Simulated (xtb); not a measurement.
## Run report: AsN3H6, geometry relaxation (part 1 of 3)

The run: geometry relaxation of AsN3H6, SMILES N[As](N)N. Method and program: GFN2-xTB (xtb 6.7.1).

The geometry: force field.

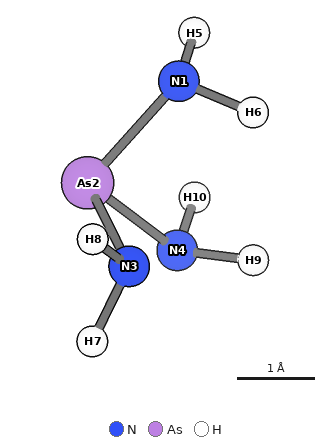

The input geometry (ball-and-stick view, seen at an oblique angle; atoms are numbered from 1 in the order of the input).

## Input (struc.xyz)
```
10

N     -1.114300    -0.134200    -1.052800
As     0.697300    -0.313400    -0.722700
N      0.349900    -1.380500     0.805500
N      0.894000     1.303400     0.302200
H     -1.263600     0.756000    -1.677000
H     -1.646200     0.124000    -0.161300
H      1.328500    -1.492900     1.306300
H      0.144400    -2.311600     0.469200
H      0.055700     1.308600     1.055700
H      0.637500     2.089400    -0.322000
```

## File .CHRG
```
0
```

## File .UHF
```
0
```

Run on 1 thread of Arm Neoverse V1, 24 GiB of memory available, shared host.

Launch command:
```bash
xtb struc.xyz --json --gfn2 -o > struc.out 2> xtb.err
```

## Output
```
* xtb version 6.7.1
   ID    Z sym.   atoms
    1    7 N      1, 3, 4
    2   33 As     2
    3    1 H      5-10

           -------------------------------------------------
          |                Calculation Setup                |
           -------------------------------------------------

          program call               : xtb struc.xyz --json --gfn2 -o
          coordinate file            : struc.xyz
          omp threads                :                     1

           -------------------------------------------------
          |                 G F N 2 - x T B                 |
           -------------------------------------------------

      * Hamiltonian:
        H0-scaling (s, p, d)           1.850000    2.230000    2.230000
        zeta-weighting                 0.500000
      * Dispersion:
        s8                             2.700000
        a1                             0.520000
        a2                             5.000000
        s9                             5.000000
      * Repulsion:
        kExp                           1.500000    1.000000
        rExp                           1.000000
      * Coulomb:
        alpha                          2.000000
        third order                    shell-resolved
        anisotropic                    true
        a3                             3.000000
        a5                             4.000000
        cn-shift                       1.200000
        cn-exp                         4.000000
        max-rad                        5.000000

          ...................................................
          :                      SETUP                      :
          :.................................................:
          :  # basis functions                  28          :
          :  # atomic orbitals                  27          :
          :  # shells                           15          :
          :  # electrons                        26          :
          :  max. iterations                   250          :
          :  Hamiltonian                  GFN2-xTB          :
          :  restarted?                      false          :
          :  GBSA solvation                  false          :
          :  PC potential                    false          :
          :  electronic temp.          300.0000000     K    :
          :  accuracy                    1.0000000          :
          :  -> integral cutoff          0.2500000E+02      :
          :  -> integral neglect         0.1000000E-07      :
          :  -> SCF convergence          0.1000000E-05 Eh   :
          :  -> wf. convergence          0.1000000E-03 e    :
          :  Broyden damping             0.4000000          :
          :  net charge                          0          :
          :  unpaired electrons                  0          :
          ...................................................

 iter      E             dE          RMSdq      gap      omega  full diag
   1    -14.1805085 -0.141805E+02  0.557E+00    5.61       0.0  T
   2    -14.2212357 -0.407273E-01  0.435E+00    6.59       1.0  T
   3    -14.2382307 -0.169949E-01  0.219E+00    6.11       1.0  T
   4    -14.2381697  0.609678E-04  0.443E-01    5.92       1.0  T
   5    -14.2387999 -0.630160E-03  0.351E-01    6.07       1.0  T
   6    -14.2390026 -0.202734E-03  0.702E-02    6.02       1.0  T
   7    -14.2390127 -0.101581E-04  0.190E-02    6.01       1.7  T
   8    -14.2390132 -0.469271E-06  0.576E-03    6.01       5.5  T
   9    -14.2390131  0.112795E-06  0.491E-03    6.01       6.4  T
  10    -14.2390133 -0.182850E-06  0.246E-04    6.01     128.5  T
  11    -14.2390133  0.600870E-10  0.190E-04    6.01     166.1  T

   *** convergence criteria satisfied after 11 iterations ***

         #    Occupation            Energy/Eh            Energy/eV
      -------------------------------------------------------------
         1        2.0000           -0.6130168             -16.6810
       ...           ...                  ...                  ...
         7        2.0000           -0.4858104             -13.2196
         8        2.0000           -0.4721660             -12.8483
         9        2.0000           -0.4510146             -12.2727
        10        2.0000           -0.4369019             -11.8887
        11        2.0000           -0.4160425             -11.3211
        12        2.0000           -0.3854599             -10.4889
        13        2.0000           -0.3711177             -10.0986 (HOMO)
        14                         -0.1503246              -4.0905 (LUMO)
        15                         -0.1443296              -3.9274
        16                         -0.0504639              -1.3732
        17                         -0.0172017              -0.4681
        18                          0.0240673               0.6549
       ...                                ...                  ...
        27                          0.7768062              21.1380
      -------------------------------------------------------------
                  HL-Gap            0.2207931 Eh            6.0081 eV
             Fermi-level           -0.2607212 Eh           -7.0946 eV

 SCC (total)                   0 d,  0 h,  0 min,  0.004 sec
 SCC setup                      ...        0 min,  0.000 sec (  1.543%)
 Dispersion                     ...        0 min,  0.000 sec (  0.861%)
 classical contributions        ...        0 min,  0.000 sec (  0.191%)
 integral evaluation            ...        0 min,  0.001 sec ( 13.198%)
 iterations                     ...        0 min,  0.002 sec ( 56.026%)
 molecular gradient             ...        0 min,  0.001 sec ( 25.756%)
 printout                       ...        0 min,  0.000 sec (  2.110%)

         :::::::::::::::::::::::::::::::::::::::::::::::::::::
         ::                     SUMMARY                     ::
         :::::::::::::::::::::::::::::::::::::::::::::::::::::
         :: total energy             -14.159566585668 Eh    ::
         :: gradient norm              0.132265965446 Eh/a0 ::
         :: HOMO-LUMO gap              6.008085587721 eV    ::
         ::.................................................::
         :: SCC energy               -14.239009183922 Eh    ::
         :: -> isotropic ES            0.044446757986 Eh    ::
         :: -> anisotropic ES          0.003193298390 Eh    ::
         :: -> anisotropic XC          0.010640537252 Eh    ::
         :: -> dispersion             -0.005356886099 Eh    ::
         :: repulsion energy           0.079442598254 Eh    ::
         :: add. restraining           0.000000000000 Eh    ::
         :: total charge               0.000000000000 e     ::
         :::::::::::::::::::::::::::::::::::::::::::::::::::::

      -----------------------------------------------------------
     |                   =====================                   |
     |                        A N C O P T                        |
     |                   =====================                   |
     |               Approximate Normal Coordinate               |
     |                Rational Function Optimizer                |
      -----------------------------------------------------------

          ...................................................
          :                      SETUP                      :
          :.................................................:
          :   optimization level            normal          :
          :   max. optcycles                   200          :
          :   ANC micro-cycles                  20          :
          :   degrees of freedom                24          :
          :.................................................:
          :   RF solver                   davidson          :
          :   write xtbopt.log                true          :
          :   linear?                        false          :
          :   energy convergence         0.5000000E-05 Eh   :
          :   grad. convergence          0.1000000E-02 Eh/α :
          :   maximum RF displ.          1.0000000          :
          :   Hlow (freq-cutoff)         0.1000000E-01      :
          :   Hmax (freq-cutoff)         5.0000000          :
          :   S6 in model hess.         20.0000000          :
          ...................................................

generating ANC from exact Hessian ...
Using Lindh-Hessian (1995)
 Shifting diagonal of input Hessian by    6.8168114623016630E-003
 Lowest  eigenvalues of input Hessian
    0.000000    0.000000    0.000000    0.000000    0.000000    0.000000
    0.010000    0.011309    0.011771    0.012336    0.012996    0.015732
    0.034609    0.043540    0.046680    0.059313    0.084223    0.105147
 Highest eigenvalues
    0.834446    0.895821    0.951743    1.029919    1.077813    1.166775

........................................................................
.............................. CYCLE    1 ..............................
........................................................................

 iter      E             dE          RMSdq      gap      omega  full diag
   1    -14.2390133 -0.142390E+02  0.673E-05    6.01       0.0  T
   2    -14.2390133 -0.219842E-10  0.418E-05    6.01     756.7  T
   3    -14.2390133 -0.768097E-11  0.126E-05    6.01    2514.6  T
     SCC iter.                  ...        0 min,  0.001 sec
     gradient                   ...        0 min,  0.001 sec
 * total energy  :   -14.1595666 Eh     change       -0.1785967E-09 Eh
   gradient norm :     0.1322659 Eh/α   predicted     0.0000000E+00 (-100.00%)
   displ. norm   :     0.2759533 α      lambda       -0.2503898E-01
   maximum displ.:     0.1368059 α      in ANC's #4, #16, #12, ...

........................................................................
.............................. CYCLE    2 ..............................
........................................................................

 iter      E             dE          RMSdq      gap      omega  full diag
   1    -14.2791936 -0.142792E+02  0.961E-01    6.49       0.0  T
   2    -14.2792975 -0.103894E-03  0.596E-01    6.51       1.0  T
   3    -14.2793080 -0.105026E-04  0.118E-01    6.49       1.0  T
   4    -14.2793103 -0.224095E-05  0.309E-02    6.49       1.0  T
   5    -14.2793106 -0.342577E-06  0.911E-03    6.49       3.5  T
   6    -14.2793107 -0.880995E-07  0.443E-03    6.49       7.1  T
   7    -14.2793107 -0.277301E-07  0.119E-03    6.49      26.6  T
   8    -14.2793107 -0.421883E-09  0.616E-04    6.49      51.3  T
   9    -14.2793107 -0.413891E-10  0.182E-04    6.49     173.7  T
     SCC iter.                  ...        0 min,  0.002 sec
     gradient                   ...        0 min,  0.001 sec
 * total energy  :   -14.1768648 Eh     change       -0.1729825E-01 Eh
   gradient norm :     0.0574382 Eh/α   predicted    -0.1347285E-01 ( -22.11%)
   displ. norm   :     0.3430992 α      lambda       -0.1171285E-01
   maximum displ.:     0.1563061 α      in ANC's #4, #2, #6, ...

........................................................................
.............................. CYCLE    3 ..............................
........................................................................

 iter      E             dE          RMSdq      gap      omega  full diag
   1    -14.3113770 -0.143114E+02  0.745E-01    6.39       0.0  T
   2    -14.3117634 -0.386412E-03  0.413E-01    6.25       1.0  T
   3    -14.3118020 -0.385927E-04  0.245E-01    6.30       1.0  T
   4    -14.3118096 -0.764230E-05  0.610E-02    6.27       1.0  T
   5    -14.3118240 -0.143841E-04  0.228E-02    6.28       1.4  T
   6    -14.3118240 -0.371651E-07  0.444E-03    6.29       7.1  T
   7    -14.3118241 -0.846099E-08  0.164E-03    6.29      19.3  T
   8    -14.3118241 -0.169695E-09  0.644E-04    6.29      49.1  T
   9    -14.3118241 -0.713829E-10  0.954E-05    6.29     331.5  T
     SCC iter.                  ...        0 min,  0.002 sec
     gradient                   ...        0 min,  0.001 sec
 * total energy  :   -14.1798714 Eh     change       -0.3006612E-02 Eh
   gradient norm :     0.0515099 Eh/α   predicted    -0.6545828E-02 ( 117.71%)
   displ. norm   :     0.2947631 α      lambda       -0.4513404E-02
   maximum displ.:     0.2104042 α      in ANC's #4, #2, #5, ...

........................................................................
.............................. CYCLE    4 ..............................
........................................................................

 iter      E             dE          RMSdq      gap      omega  full diag
   1    -14.3028090 -0.143028E+02  0.384E-01    6.36       0.0  T
   2    -14.3028421 -0.330612E-04  0.227E-01    6.40       1.0  T
   3    -14.3028430 -0.976705E-06  0.967E-02    6.39       1.0  T
   4    -14.3028447 -0.161861E-05  0.276E-02    6.40       1.1  T
   5    -14.3028467 -0.204477E-05  0.139E-02    6.40       2.3  T
   6    -14.3028467 -0.119541E-07  0.190E-03    6.40      16.6  T
   7    -14.3028467 -0.367342E-09  0.776E-04    6.40      40.7  T
   8    -14.3028467 -0.104155E-09  0.212E-04    6.40     149.4  T
     SCC iter.                  ...        0 min,  0.002 sec
     gradient                   ...        0 min,  0.001 sec
 * total energy  :   -14.1823826 Eh     change       -0.2511194E-02 Eh
   gradient norm :     0.0103705 Eh/α   predicted    -0.2452779E-02 (  -2.33%)
   displ. norm   :     0.2352772 α      lambda       -0.7326623E-03
   maximum displ.:     0.1911013 α      in ANC's #4, #2, #3, ...

........................................................................
.............................. CYCLE    5 ..............................
........................................................................

 iter      E             dE          RMSdq      gap      omega  full diag
   1    -14.3031037 -0.143031E+02  0.283E-01    6.37       0.0  T
   2    -14.3031065 -0.282435E-05  0.170E-01    6.37       1.0  T
   3    -14.3031070 -0.485081E-06  0.198E-02    6.38       1.6  T
   4    -14.3031071 -0.156490E-06  0.110E-02    6.37       2.9  T
   5    -14.3031072 -0.118938E-07  0.396E-03    6.38       8.0  T
   6    -14.3031072 -0.271247E-07  0.118E-03    6.37      26.9  T
   7    -14.3031072 -0.430342E-09  0.369E-04    6.37      85.7  T
   8    -14.3031072 -0.990497E-11  0.121E-04    6.37     261.4  T
     SCC iter.                  ...        0 min,  0.002 sec
     gradient                   ...        0 min,  0.001 sec
 * total energy  :   -14.1828724 Eh     change       -0.4897555E-03 Eh
   gradient norm :     0.0119276 Eh/α   predicted    -0.3866105E-03 ( -21.06%)
   displ. norm   :     0.1887116 α      lambda       -0.4747575E-03
   maximum displ.:     0.1598755 α      in ANC's #4, #2, #3, ...
```

Time and hardware: the xtb run behind this (10 atoms in its input) took 0.07 s of wall time on one thread of Arm Neoverse V1. The machine was shared with other jobs.
